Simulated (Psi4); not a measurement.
# HF/STO-3G run of C2H4Sn (Sn(CCH)H3)

What is the energy change on altering one bond length of C2H4Sn (Sn(CCH)H3) at HF/STO-3G? 

The calculation is run with Psi4 1.11.

2 further runs of the same task are left out: 1 that didn't finish, 1 set aside as unsound or not needed.

### Step 1. The system as given

C2H4Sn has 7 atoms, charge 0, and is taken as a singlet. SMILES: `[H][Sn]([H])([H])[C]#C`. Geometry: a GFN2-xTB relaxation, a rough one for these elements and not checked as a minimum.

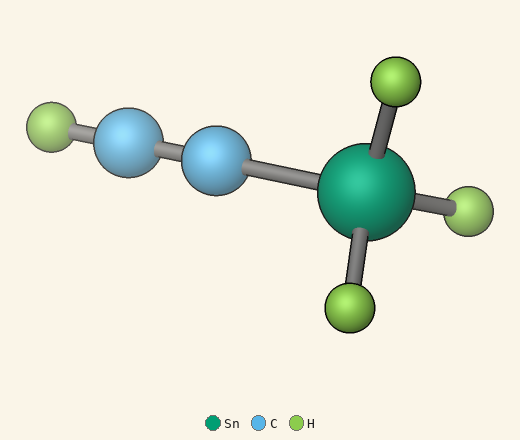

Viewed from a chosen angle; tin teal, carbon blue, hydrogen green.

### Step 2. Energy and forces at HF/STO-3G

c2h4sn.inp reads:

```
memory 1.6 GB

molecule {
  Sn    -0.007330    -0.006120    -1.150470
  C     -0.001510     0.004980     0.909150
  C      0.009030     0.014060     2.110210
  H      0.020010     0.019930     3.162790
  H      1.557680    -0.008800    -1.676400
  H     -0.793740     1.343520    -1.685320
  H     -0.784140    -1.367570    -1.669960
  symmetry c1
  no_reorient
  no_com
}

set {
  basis         STO-3G
  reference     rhf
  puream        true
  e_convergence 1e-09
  d_convergence 1e-08
  scf_type      pk
}

energy_value, wavefunction = gradient('scf', return_wfn=True)
oeprop(wavefunction, 'QUADRUPOLE', 'MULLIKEN_CHARGES', 'DIPOLE')
```

On the command line:

```bash
$ psi4 -n 1 c2h4sn.inp c2h4sn.out
```

c2h4sn.out:

```text
[...]
  Running in c1 symmetry.
[...]
  Nuclear repulsion =  206.629320672714499
[...]
  Multiplicity = 1
[...]
  Nalpha       = 33
  Nbeta        = 33
[...]
    Number of basis functions: 41
[...]
   @RHF iter   1: -6040.16634407937454   -4.09111e+00   1.12854e-02 DIIS/ADIIS
[...]
   @RHF iter   9: -6040.36786206795841   -4.54747e-12   5.50375e-09 DIIS
[...]
  @RHF Final Energy: -6040.36786206795841
   => Energetics <=
    Nuclear Repulsion Energy =            206.6293206727144991
    One-Electron Energy =               -8761.8618082090652024
    Two-Electron Energy =                2514.8646254683917505
    Total Energy =                      -6040.3678620679584128
[...]
  -Total Gradient:
     Atom            X                  Y                   Z
    ------   -----------------  -----------------  -----------------
       1       -0.000115819852     0.000383489833    -0.002225666220
       2       -0.000611259390    -0.000705952103    -0.063207936030
       3        0.000698528175     0.000832051815     0.085703880541
       4       -0.000012202635    -0.000157550789    -0.013604612713
       5        0.006383473743    -0.000209223971    -0.002095860792
       6       -0.003279022171     0.005545939993    -0.002295064043
       7       -0.003063697875    -0.005688754778    -0.002274741205
[...]
 Multipole Moments:
 ------------------------------------------------------------------------------------
     Multipole            Electronic (a.u.)      Nuclear  (a.u.)        Total (a.u.)
 ------------------------------------------------------------------------------------
 L = 1.  Multiply by 2.5417464519 to convert [e a0] to [Debye]
 Dipole X            :          0.6047361           -0.6076792           -0.0029431
 Dipole Y            :          0.3885532           -0.3867891            0.0017641
 Dipole Z            :         77.6449053          -78.0007702           -0.3558649
 Magnitude           :                                                    0.3558814
 L = 2.  Multiply by 1.3450342976 to convert [e a0^2] to [Debye ang]
 Quadrupole XX       :        -40.9349990           13.1231472          -27.8118518
 Quadrupole XY       :          0.0199038           -0.0156712            0.0042326
[...]
  Mulliken Charges: (a.u.)
   Center  Symbol    Alpha    Beta     Spin     Total
       1    SN    24.55363 24.55363  0.00000  0.89273
       2     C     3.14196  3.14196  0.00000 -0.28393
       3     C     3.07590  3.07590  0.00000 -0.15180
       4     H     0.45596  0.45596  0.00000  0.08807
       5     H     0.59090  0.59090  0.00000 -0.18180
       6     H     0.59075  0.59075  0.00000 -0.18150
       7     H     0.59088  0.59088  0.00000 -0.18177
   Total alpha = 33.00000, Total beta = 33.00000, Total charge =  0.00000
    Psi4 run time: 0:00:01.64
```

Run time: 2.7 s. Hardware: 1 thread of Intel Xeon Platinum 8488C (Sapphire Rapids), shared host; peak memory 0.19 GiB.

### Step 3. The distorted shape: a single-point energy at HF/STO-3G

c2h4sn.py reads:

```python
import psi4

psi4.set_memory('1600 MB')
psi4.set_num_threads(1)
psi4.set_output_file('output.dat', False)

geom = psi4.geometry("""
0 1
Sn     0.43198572    -0.77671334    -1.87085154
C      0.44298393    -0.75573738     2.02126618
C      0.46290164    -0.73857867     4.29094064
H      0.48365084    -0.72748598     6.28002856
H      3.38942601    -0.78177781    -2.86471520
H     -1.49995121     2.53888484    -3.18479323
H     -1.03597243    -3.34948097    -2.85254536
units au
symmetry c1
""")

psi4.set_options(dict(basis='STO-3G', puream=True, e_convergence=1e-09, d_convergence=1e-08, scf_type='pk'))

e_tot = psi4.energy("scf")
print('E =', round(e_tot, 9))
```

On the command line:

```bash
$ python c2h4sn.py
```

output.dat:

```text
[...]
  Running in c1 symmetry.
[...]
  Nuclear repulsion =  202.692502709939760
[...]
  Multiplicity = 1
[...]
  Nalpha       = 33
  Nbeta        = 33
[...]
    Number of basis functions: 41
[...]
   @RHF iter   1: -6040.05533548216590   -4.17833e+00   1.18544e-02 DIIS/ADIIS
[...]
   @RHF iter  10: -6040.30639976502607   -2.63753e-11   9.43569e-09 DIIS
[...]
    Orbital Energies [Eh]
    ---------------------
    Doubly Occupied:
       1A   -1029.916805     2A   -153.547733     3A   -145.377597
       4A   -145.377346     5A   -145.377244     6A    -29.621589
       7A    -26.604116     8A    -26.603755     9A    -26.603430
      10A    -18.206451    11A    -18.206243    12A    -18.206173
      13A    -18.205231    14A    -18.205067    15A    -10.956813
      16A    -10.920358    17A     -4.825150    18A     -3.577929
      19A     -3.576986    20A     -3.576861    21A     -0.927408
      22A     -0.906968    23A     -0.903577    24A     -0.899565
      25A     -0.897482    26A     -0.897322    27A     -0.658677
      28A     -0.569434    29A     -0.424867    30A     -0.407398
      31A     -0.348904    32A     -0.315209    33A     -0.302781
[...]
  @RHF Final Energy: -6040.30639976502607
   => Energetics <=
    Nuclear Repulsion Energy =            202.6925027099397596
    One-Electron Energy =               -8754.0928610115097399
    Two-Electron Energy =                2511.0939585365431412
    Total Energy =                      -6040.3063997650260717
[...]
 Multipole Moments:
 ------------------------------------------------------------------------------------
     Multipole            Electronic (a.u.)      Nuclear  (a.u.)        Total (a.u.)
 ------------------------------------------------------------------------------------
 L = 1.  Multiply by 2.5417464519 to convert [e a0] to [Debye]
 Dipole X            :          0.2454494           -0.1879893            0.0574601
 Dipole Y            :         -0.5729929            0.4713315           -0.1016614
 Dipole Z            :         -9.4660995            9.1727920           -0.2933075
 Magnitude           :                                                    0.3156993
[...]
```

On the terminal:

```text
E = -6040.306399765
```

Run time: 2.1 s. Hardware: 1 thread of Intel Xeon Platinum 8488C (Sapphire Rapids), shared host; peak memory 0.18 GiB.

### Step 4. Outcome

Level: HF/STO-3G.

```
                                                          quantity           value
                                         first shape: total energy  -6040.36786 Eh
                                        first shape: dipole moment          0.90 D
                                          first shape: HOMO energy        -8.51 eV
                                          first shape: LUMO energy        10.32 eV
                                        first shape: HOMO–LUMO gap        18.83 eV
                             first shape: largest force on an atom      4.407 eV/Å
                                     distorted shape: total energy  -6040.30640 Eh
                                    distorted shape: dipole moment          0.80 D
                                      distorted shape: HOMO energy        -8.24 eV
                                      distorted shape: LUMO energy         7.76 eV
                                    distorted shape: HOMO–LUMO gap        16.00 eV
energy change with the Sn1–H6 bond stretched from 1.651 to 2.146 Å        1.672 eV
```

With the Sn1–H6 bond stretched from 1.651 to 2.146 Å the energy rises by 1.67 eV (161 kJ/mol). The first shape isn't relaxed at this level, so the change isn't measured from a minimum. The minimal basis adds a large error of its own. The largest force (first shape) is 4.41 eV/Å: the shape isn't a stationary point for this species at this level. Mulliken charges (first shape) run from -0.28 on C2 to +0.89 on Sn1; they depend strongly on the basis. Relativity is left out (first shape) although the molecule holds a heavy atom. Relativity is left out (distorted shape) although the molecule holds a heavy atom.
